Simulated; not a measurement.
# Dielectric response of CaF2 (110) films, part 5 of 7

How well do thin fluorite CaF2 (110) films screen a perpendicular field?

Plane-wave DFT, PBE, built-in PAW (the session's first sound run).

So far, distance between the outer atoms (Å): step 6 (response with the atoms held, 12 atoms, units 4) 5.92; step 19 (18 atoms, units 6) 9.84; step 22 (18 atoms, units 6, ions relaxed) 9.84; step 27 (21 atoms, units 7) 11.8.

### Step 29. The relaxed film, single point, 27 atoms, units 9

The next thickness, treated alike, so that differences show the interior and the faces cancel.

Contents of input.yaml:

```yaml
crystal:
  lattice:
    - [3.86080303, 0.0, 0.0]
    - [0.0, 5.46, 0.0]
    - [0.0, 0.0, 33.4432121011]
  atoms:
    - { symbol: Ca, position: [0.5, 0.5, 0.2703004325] }
    - { symbol: F, position: [0.0, 0.7387946538, 0.2648326147] }
    - { symbol: F, position: [0.0, 0.2612053462, 0.2648326147] }
    - { symbol: Ca, position: [0.0, 0.0, 0.3210918576] }
    - { symbol: F, position: [0.5, 0.2498812565, 0.3243873951] }
    - { symbol: F, position: [0.5, 0.7501187435, 0.3243873951] }
    - { symbol: Ca, position: [0.5, 0.5, 0.3835053537] }
    - { symbol: F, position: [0.0, 0.7509397891, 0.382272404] }
    - { symbol: F, position: [0.0, 0.2490602109, 0.382272404] }
    - { symbol: Ca, position: [0.0, 0.0, 0.4409036414] }
    - { symbol: F, position: [0.5, 0.2509086061, 0.4413662409] }
    - { symbol: F, position: [0.5, 0.7490913939, 0.4413662409] }
    - { symbol: Ca, position: [0.5, 0.5, 0.4999999991] }
    - { symbol: F, position: [0.0, 0.7510409769, 0.5000000002] }
    - { symbol: F, position: [0.0, 0.2489590231, 0.5000000002] }
    - { symbol: Ca, position: [0.0, 0.0, 0.5590963571] }
    - { symbol: F, position: [0.5, 0.250908605, 0.5586337589] }
    - { symbol: F, position: [0.5, 0.749091395, 0.5586337589] }
    - { symbol: Ca, position: [0.5, 0.5, 0.6164946445] }
    - { symbol: F, position: [0.0, 0.7509397935, 0.6177275971] }
    - { symbol: F, position: [0.0, 0.2490602065, 0.6177275971] }
    - { symbol: Ca, position: [0.0, 0.0, 0.6789081406] }
    - { symbol: F, position: [0.5, 0.2498812538, 0.675612607] }
    - { symbol: F, position: [0.5, 0.7501187462, 0.675612607] }
    - { symbol: Ca, position: [0.5, 0.5, 0.7296995669] }
    - { symbol: F, position: [0.0, 0.7387946524, 0.7351673854] }
    - { symbol: F, position: [0.0, 0.2612053476, 0.7351673854] }
kpoints:
  mp_grid: { grid: [8, 6, 1] }
hamiltonian:
  xc: pbe
scf:
  occupations: { method: fixed }
  convergence: { dr2_threshold: 1.0e-09 }
efield:
  axis: 3
  dipole_correction: true
  ramp_position: 0.97
  ramp_width: 0.06
output:
  eigenvalues: true
  write_potential: true
  write_density: true
  volumetric_format: npy
```

Run with:

```sh
dft run input.yaml --threads 16 --pin off --max-ram 32768MiB --backend cpu --events-out ev --progress --plain --runs-dir out
```

Numbers of over 12 decimals in the logs are rounded to 6 here.

The log of the run:

```text
[...]
Crystal: 27 atoms, lattice volume = 704.982 Å³
Basis set: ecut = 420 eV, 13813 PW (Γ)
Bands: 135, of which v1, the nominal top of the filled ones, is band 108 counted from 1 (107 counted from 0)
Symmetry: 4 space group operations
k-points: 20 of 48
[...]
k-point 1: bands = [... 104 lower, -1.9168, -1.8962, -1.3520, -1.3520, 4.6498, 4.6582, 5.7014, 5.9150, ... 23 higher]
  k-point 2: bands = [... 104 lower, -1.9717, -1.9495, -1.7068, -1.7065, 5.0267, 5.0320, 6.1390, 6.3729, ... 23 higher]
  k-point 19: bands = [... 104 lower, -1.9412, -1.8848, -1.8840, -1.8810, 6.5644, 6.5645, 6.5760, 6.6071, ... 23 higher]
[key lines of the parts left out:]
SCF converged after 9 iterations
Free energy (F): -30956.730250 eV
Fermi energy:    -1.204765 eV
Dipole field:    D = -0.000000 V/Å  (p = -0.000001 e·Å, saw-weighted, corrected)
Work function:   Φ+ = 6.7205 eV   Φ− = 6.7203 eV
```

Run time: 27 s. Hardware: 16 threads of Arm Neoverse V1, shared host; peak memory 6.8 GiB; 7.1 min of CPU time.

The gap is 5.71 eV, with the valence edge 6.72 eV and the conduction edge 1.01 eV under the upper vacuum level.

### Step 30. Single point, 27 atoms, units 9, field 0.05 V/Å

Edit input.yaml of step 29 so:

```diff
@@ -39,3 +39,3 @@
   occupations: { method: fixed }
-  convergence: { dr2_threshold: 1.0e-09 }
+  convergence: { dr2_threshold: 1.0e-10 }
 efield:
@@ -45,4 +45,4 @@
   ramp_width: 0.06
+  amplitude: 0.05
 output:
-  eigenvalues: true
   write_potential: true
```

The log of the run:

```text
[...]
Crystal: 27 atoms, lattice volume = 704.982 Å³
Basis set: ecut = 420 eV, 13813 PW (Γ)
Bands: 135, of which v1, the nominal top of the filled ones, is band 108 counted from 1 (107 counted from 0)
Symmetry: 4 space group operations
k-points: 20 of 48
[...]
k-point 0: bands = [... 104 lower, -1.7934, -1.6677, -1.3762, -1.0334, 4.2712, 4.7475, 5.3948, 5.6868, ... 23 higher]
  k-point 1: bands = [... 104 lower, -1.8262, -1.8030, -1.5235, -1.1806, 4.4107, 4.8911, 5.5514, 5.8901, ... 23 higher]
  k-point 2: bands = [... 104 lower, -1.9158, -1.8776, -1.8127, -1.5356, 4.7851, 5.2687, 5.9716, 6.1854, ... 23 higher]
  k-point 19: bands = [... 104 lower, -1.9431, -1.9282, -1.7736, -1.7210, 6.3594, 6.4573, 6.5517, 6.6821, ... 23 higher]
[key lines of the parts left out:]
SCF converged after 12 iterations
Free energy (F): -30956.731726 eV
Fermi energy:    -1.033377 eV
Dipole field:    D = 0.015146 V/Å  (p = 0.059008 e·Å, saw-weighted, corrected)
```

The job ended after 32 s (16 threads; peak memory 6.8 GiB; 8.3 min of CPU time).

The dipole is 0.0590 e·Å, and the gap on the mesh 5.305 eV.

### Step 31. Single point, 27 atoms, units 9, field -0.05 V/Å

Edit input.yaml of step 30 so:

```diff
@@ -45,3 +45,3 @@
   ramp_width: 0.06
-  amplitude: 0.05
+  amplitude: -0.05
 output:
```

The log of the run:

```text
[...]
Crystal: 27 atoms, lattice volume = 704.982 Å³
Basis set: ecut = 420 eV, 13813 PW (Γ)
Bands: 135, of which v1, the nominal top of the filled ones, is band 108 counted from 1 (107 counted from 0)
Symmetry: 4 space group operations
k-points: 20 of 48
[...]
k-point 0: bands = [... 104 lower, -1.7934, -1.6677, -1.3762, -1.0334, 4.2712, 4.7475, 5.3948, 5.6868, ... 23 higher]
  k-point 1: bands = [... 104 lower, -1.8262, -1.8030, -1.5235, -1.1806, 4.4106, 4.8911, 5.5514, 5.8901, ... 23 higher]
  k-point 2: bands = [... 104 lower, -1.9158, -1.8776, -1.8127, -1.5356, 4.7851, 5.2687, 5.9716, 6.1854, ... 23 higher]
  k-point 19: bands = [... 104 lower, -1.9431, -1.9282, -1.7736, -1.7210, 6.3594, 6.4573, 6.5517, 6.6821, ... 23 higher]
[key lines of the parts left out:]
SCF converged after 12 iterations
Free energy (F): -30956.731726 eV
Fermi energy:    -1.033375 eV
Dipole field:    D = -0.015146 V/Å  (p = -0.059010 e·Å, saw-weighted, corrected)
```

Elapsed: 33 s, on 16 threads; peak memory 6.8 GiB; 8.6 min of CPU time.

The dipole is -0.0590 e·Å, and the gap on the mesh 5.305 eV.

### Step 32. Response with the atoms held, 27 atoms, units 9

This step: plane-wave DFT, PBE, built-in PAW; response to a field along the normal, atoms held.

Local field over the applied field, running mean. From the potentials at -0.05 and 0.05 V/Å; running mean over 1.93 Å, taken twice. Table of local field over applied field by z:

```csv
z (Å),local field over applied field
5.0,0.998
7.5,0.786
10.0,0.419
12.5,0.444
15.0,0.440
17.5,0.441
20.0,0.439
22.5,0.436
25.0,0.560
27.5,0.985
```

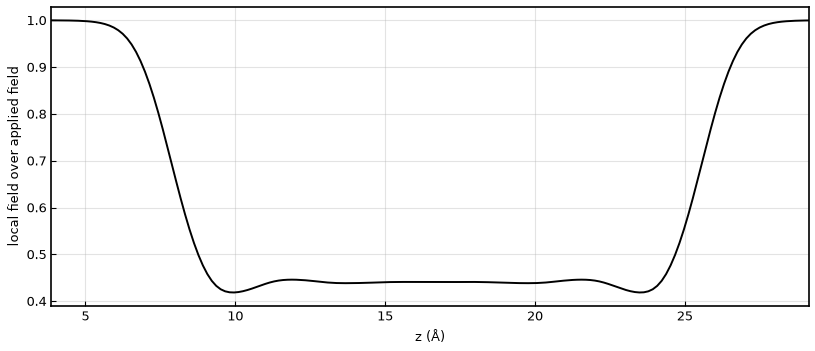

Local field over applied field against z.

The induced dipole is that of a conductor 10.13 Å thick.

### Step 33. Relaxing in the field, 27 atoms, units 9, field 0.05 V/Å

This step: plane-wave DFT, PBE, built-in PAW.

The same pair of relaxations in the field for this thickness.

Edit input.yaml of step 31 so:

```diff
@@ -45,3 +45,6 @@
   ramp_width: 0.06
-  amplitude: -0.05
+  amplitude: 0.05
+relax:
+  f_tol: 0.0006
+  max_steps: 70
 output:
```

The log of the run:

```text
[...]
Crystal: 27 atoms, lattice volume = 704.982 Å³
Basis set: ecut = 420 eV, 13813 PW (Γ), exchange–correlation on 54×80×450 points (8 copies of the dense FFT grid, shifted against one another)
Bands: 135, of which v1, the nominal top of the filled ones, is band 108 counted from 1 (107 counted from 0)
Symmetry: 4 space group operations
k-points: 20 of 48
[...]
- { symbol: Ca, position: [0, 0, 0.559170] }
[...]
- { symbol: Ca, position: [0.5, 0.5, 0.616574] }
[...]
- { symbol: Ca, position: [0, 0, 0.678979] }
    - { symbol: F, position: [0.5, 0.249944, 0.675600] }
    - { symbol: F, position: [0.5, 0.750056, 0.675600] }
    - { symbol: Ca, position: [0.5, 0.5, 0.729789] }
    - { symbol: F, position: [0, 0.738776, 0.735097] }
    - { symbol: F, position: [0, 0.261224, 0.735097] }
[key lines of the parts left out:]
SCF converged after 4 iterations
Free energy (F): -30956.730845 eV
Fermi energy:    -1.167196 eV
Dipole field:    D = 0.024284 V/Å  (p = 0.094609 e·Å, saw-weighted, corrected)
```

Elapsed: 79 s, on 16 threads; peak memory 6.7 GiB.

The relaxation took 5 steps and lowered the energy by 8.9e-4 eV; the largest force on the free atoms ends at 3.4e-4 eV/Å.

The dipole is 0.0946 e·Å, and the gap on the mesh 5.584 eV.

### Step 34. Field on, atoms free, 27 atoms, units 9, field -0.05 V/Å

The opposite sign, again from the field-free geometry; the difference of the two cancels what relaxes without a field.

Edit input.yaml of step 33 so:

```diff
@@ -45,3 +45,3 @@
   ramp_width: 0.06
-  amplitude: 0.05
+  amplitude: -0.05
 relax:
```

The log of the run:

```text
[...]
Crystal: 27 atoms, lattice volume = 704.982 Å³
Basis set: ecut = 420 eV, 13813 PW (Γ), exchange–correlation on 54×80×450 points (8 copies of the dense FFT grid, shifted against one another)
Bands: 135, of which v1, the nominal top of the filled ones, is band 108 counted from 1 (107 counted from 0)
Symmetry: 4 space group operations
k-points: 20 of 48
[...]
- { symbol: Ca, position: [0, 0, 0.559024] }
[...]
- { symbol: Ca, position: [0.5, 0.5, 0.616417] }
[...]
- { symbol: Ca, position: [0, 0, 0.678839] }
    - { symbol: F, position: [0.5, 0.249819, 0.675628] }
    - { symbol: F, position: [0.5, 0.750181, 0.675628] }
    - { symbol: Ca, position: [0.5, 0.5, 0.729615] }
    - { symbol: F, position: [0, 0.738814, 0.735241] }
    - { symbol: F, position: [0, 0.261186, 0.735241] }
[key lines of the parts left out:]
SCF converged after 4 iterations
Free energy (F): -30956.730845 eV
Fermi energy:    -1.167196 eV
Dipole field:    D = -0.024284 V/Å  (p = -0.094609 e·Å, saw-weighted, corrected)
```

Wall time 78 s (16 threads); peak memory 6.7 GiB.

The relaxation took 5 steps and lowered the energy by 8.9e-4 eV; the largest force on the free atoms ends at 3.4e-4 eV/Å.

The dipole is -0.0946 e·Å, and the gap on the mesh 5.584 eV.

### Step 35. Response with the atoms relaxed, 27 atoms, units 9

This step: plane-wave DFT, PBE, built-in PAW; response to a field along the normal, atoms relaxed.

Local field over the applied field, running mean. From the potentials at -0.05 and 0.05 V/Å; running mean over 1.93 Å, taken twice. Table of local field over applied field by z:

```csv
z (Å),local field over applied field
5.0,0.998
7.5,0.682
10.0,0.00631
12.5,0.153
15.0,0.114
17.5,0.116
20.0,0.0837
22.5,0.0834
25.0,0.307
27.5,0.983
```

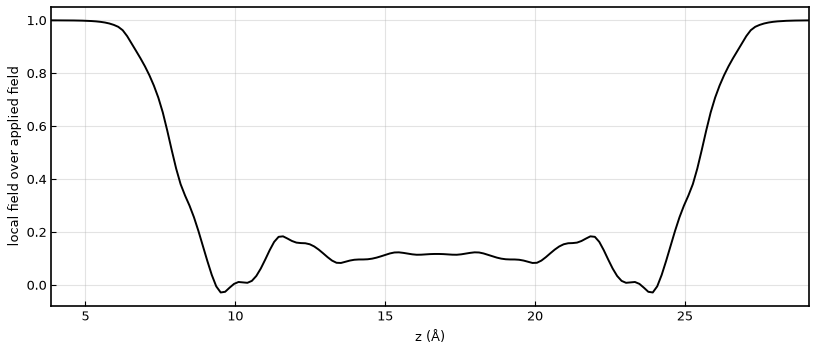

Local field over applied field against z.

The induced dipole is that of a conductor 16.24 Å thick.

### Step 36. Relaxation, 36 atoms, units 12

This step: plane-wave DFT, PBE, built-in PAW.

System of this step: CaF2 (110), 12 units. The cell holds 36 atoms: 12 Ca and 24 F. Its edges and angles: a = 3.861 Å, b = 5.460 Å, c = 39.234 Å, α = 90.0°, β = 90.0°, γ = 90.0°. It derives from CaF2 (fluorite CaF2). Vacuum lies along c.

The next thickness, treated alike, so that differences show the interior and the faces cancel.

Contents of input.yaml:

```yaml
crystal:
  lattice:
    - [3.86080303, 0.0, 0.0]
    - [0.0, 5.46, 0.0]
    - [0.0, 0.0, 39.234416639]
  atoms:
    - { symbol: Ca, position: [0.5, 0.5, 0.2293904376] }
    - { symbol: F, position: [0.0, 0.75, 0.2293904376] }
    - { symbol: F, position: [0.0, 0.25, 0.2293904376] }
    - { symbol: Ca, position: [0.0, 0.0, 0.2785921762] }
    - { symbol: F, position: [0.5, 0.25, 0.2785921762] }
    - { symbol: F, position: [0.5, 0.75, 0.2785921762] }
    - { symbol: Ca, position: [0.5, 0.5, 0.3277939148] }
    - { symbol: F, position: [0.0, 0.75, 0.3277939148] }
    - { symbol: F, position: [0.0, 0.25, 0.3277939148] }
    - { symbol: Ca, position: [0.0, 0.0, 0.3769956534] }
    - { symbol: F, position: [0.5, 0.25, 0.3769956534] }
    - { symbol: F, position: [0.5, 0.75, 0.3769956534] }
    - { symbol: Ca, position: [0.5, 0.5, 0.4261973921] }
    - { symbol: F, position: [0.0, 0.75, 0.4261973921] }
    - { symbol: F, position: [0.0, 0.25, 0.4261973921] }
    - { symbol: Ca, position: [0.0, 0.0, 0.4753991307] }
    - { symbol: F, position: [0.5, 0.25, 0.4753991307] }
    - { symbol: F, position: [0.5, 0.75, 0.4753991307] }
    - { symbol: Ca, position: [0.5, 0.5, 0.5246008693] }
    - { symbol: F, position: [0.0, 0.75, 0.5246008693] }
    - { symbol: F, position: [0.0, 0.25, 0.5246008693] }
    - { symbol: Ca, position: [0.0, 0.0, 0.5738026079] }
    - { symbol: F, position: [0.5, 0.25, 0.5738026079] }
    - { symbol: F, position: [0.5, 0.75, 0.5738026079] }
    - { symbol: Ca, position: [0.5, 0.5, 0.6230043466] }
    - { symbol: F, position: [0.0, 0.75, 0.6230043466] }
    - { symbol: F, position: [0.0, 0.25, 0.6230043466] }
    - { symbol: Ca, position: [0.0, 0.0, 0.6722060852] }
    - { symbol: F, position: [0.5, 0.25, 0.6722060852] }
    - { symbol: F, position: [0.5, 0.75, 0.6722060852] }
    - { symbol: Ca, position: [0.5, 0.5, 0.7214078238] }
    - { symbol: F, position: [0.0, 0.75, 0.7214078238] }
    - { symbol: F, position: [0.0, 0.25, 0.7214078238] }
    - { symbol: Ca, position: [0.0, 0.0, 0.7706095624] }
    - { symbol: F, position: [0.5, 0.25, 0.7706095624] }
    - { symbol: F, position: [0.5, 0.75, 0.7706095624] }
kpoints:
  mp_grid: { grid: [8, 6, 1] }
hamiltonian:
  xc: pbe
scf:
  occupations: { method: fixed }
  convergence: { dr2_threshold: 1.0e-09 }
efield:
  axis: 3
  dipole_correction: true
  ramp_position: 0.97
  ramp_width: 0.06
relax:
  f_tol: 0.003
  max_steps: 100
output:
  write_potential: true
  write_density: true
  volumetric_format: npy
```

The log of the run:

```text
[...]
Crystal: 36 atoms, lattice volume = 827.061 Å³
Basis set: ecut = 420 eV, 16189 PW (Γ), exchange–correlation on 54×80×540 points (8 copies of the dense FFT grid, shifted against one another)
Bands: 180, of which v1, the nominal top of the filled ones, is band 144 counted from 1 (143 counted from 0)
Symmetry: 4 space group operations
k-points: 20 of 48
[...]
- { symbol: Ca, position: [0, 0, 0.674324] }
[...]
- { symbol: Ca, position: [0.5, 0.500000, 0.727559] }
    - { symbol: F, position: [0, 0.749873, 0.724735] }
    - { symbol: F, position: [0, 0.250127, 0.724735] }
    - { symbol: Ca, position: [0, 0, 0.770832] }
    - { symbol: F, position: [0.5, 0.238789, 0.775499] }
    - { symbol: F, position: [0.5, 0.761211, 0.775499] }
[key lines of the parts left out:]
SCF converged after 7 iterations
Free energy (F): -41276.152394 eV
Fermi energy:    -0.447418 eV
Dipole field:    D = -0.000001 V/Å  (p = -0.000003 e·Å, saw-weighted, corrected)
Work function:   Φ+ = 6.7215 eV   Φ− = 6.7217 eV
```

Run time: 3.1 min. Hardware: 16 threads; peak memory 10 GiB; 48 min of CPU time.

Running mean over 1.93 Å of the planar mean; the ramp of the sawtooth is left out. Electron's electrostatic potential energy less the highest filled level against z:

```csv
z (Å),electron's electrostatic potential energy less the highest filled level (eV)
5.0,6.72
7.5,5.60
10.0,-1.45
12.5,-0.484
15.0,-0.668
17.5,-0.560
20.0,-0.568
22.5,-0.672
25.0,-0.736
27.5,-0.184
30.0,-0.895
32.5,6.65
35.0,6.72
```

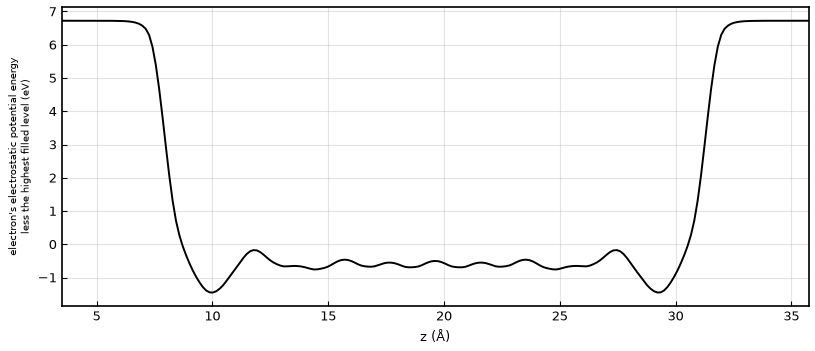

Electron's electrostatic potential energy less the highest filled level against z.

The relaxation took 6 steps and lowered the energy by 0.35 eV; the largest force on the free atoms ends at 0.0015 eV/Å.

The gap is 5.72 eV, with the valence edge 6.72 eV and the conduction edge 1.01 eV under the upper vacuum level.

### Step 37. Comparing the runs

Times are for 16 threads of Arm Neoverse V1, shared host. The series side by side:

```csv
no.,units,gap by band count (eV),"ionisation energy, upper face (eV)","electron affinity, upper face (eV)",time,memory (GiB)
1,4,5.737,6.822,1.085,22 s,2.5
2,5,5.643,6.678,1.035,32 s,3.2
3,6,5.714,6.739,1.025,46 s,4.0
4,7,5.700,6.714,1.014,67 s,4.8
5,9,5.713,6.720,1.008,1.9 min,6.8
6,12,5.716,6.722,1.005,3.1 min,10
```

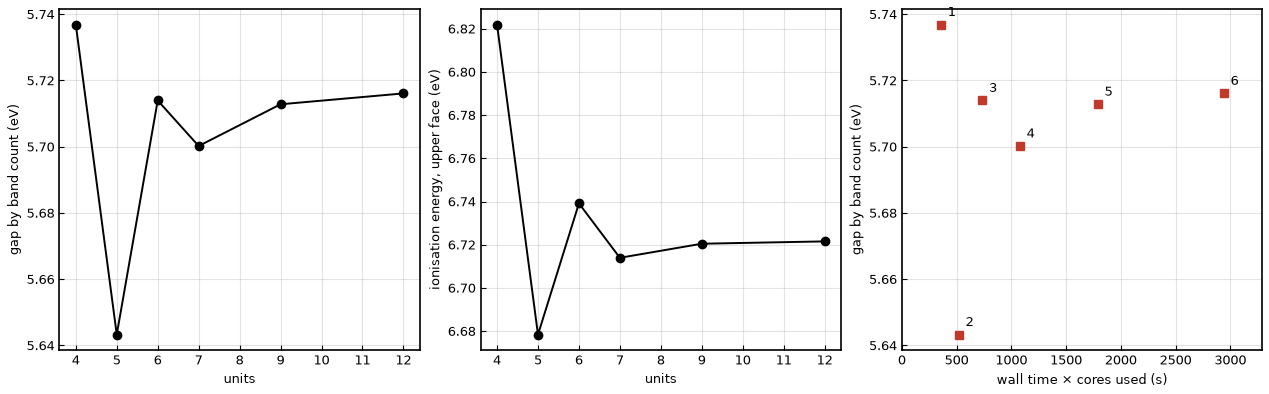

The series as plots; the last panel sets the first result against cost, with the runs numbered as in the table.

The valence density, planar mean (4) oscillates, so the rows of the table below give means over windows of 1.93 Å about each position, cut where the curve ends. Its maxima inside the range that stand out by 2 % of the span (Å: e/Å³): 8.9: 1.19, 10.9: 1.20, 12.9: 1.20, 14.9: 1.19. Its minima: 10.0: 0.171, 11.9: 0.112, 13.8: 0.171.

The runs together. The valence density, planar mean by z; means over each step:

```csv
z (Å),4 (e/Å³),5 (e/Å³),6 (e/Å³),7 (e/Å³),9 (e/Å³),12 (e/Å³)
4.83,5.6e-6,6.4e-6,6.5e-6,7.0e-6,7.6e-6,8.9e-6
6.76,0.00285,0.00309,0.00334,0.00355,0.00390,0.00475
8.69,0.551,0.553,0.558,0.558,0.563,0.567
10.62,0.600,0.601,0.597,0.597,0.596,0.595
12.55,0.575,0.581,0.582,0.582,0.583,0.586
14.48,0.598,0.583,0.586,0.586,0.587,0.587
16.41,0.0328,0.594,0.577,0.585,0.585,0.585
18.34,4.1e-5,0.0367,0.598,0.578,0.584,0.587
20.27,0,4.6e-5,0.0394,0.597,0.585,0.583
22.20,0,0,4.8e-5,0.0426,0.576,0.584
```

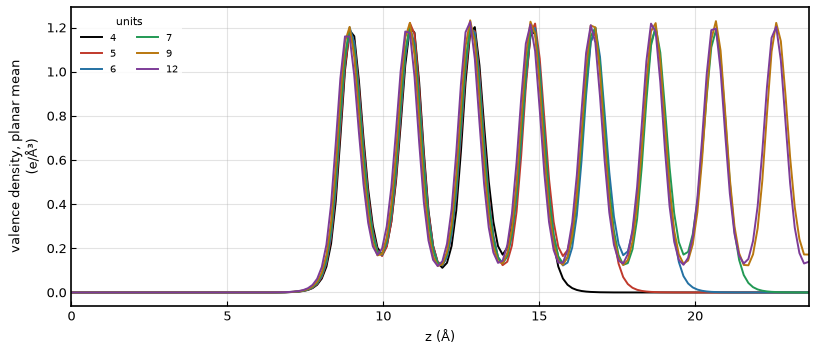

Valence density, planar mean, plotted against z.

(Continued in part 6 of 7.)

[Logs are printed without paths, hosts, clocks, repeated set-up lines and the standing remarks that a program may print on its own settings, such as how far it seeks lower states.]

[Hosts, paths, dates, database ids (printed as entryN), source tags and the programs' standing remarks are cut or masked in the printed files.]

[Maps of the electrostatic potential energy from the program leave out the sawtooth potential of an applied field or a dipole correction, so their vacuum need not be flat; planar profiles and work functions include it.]
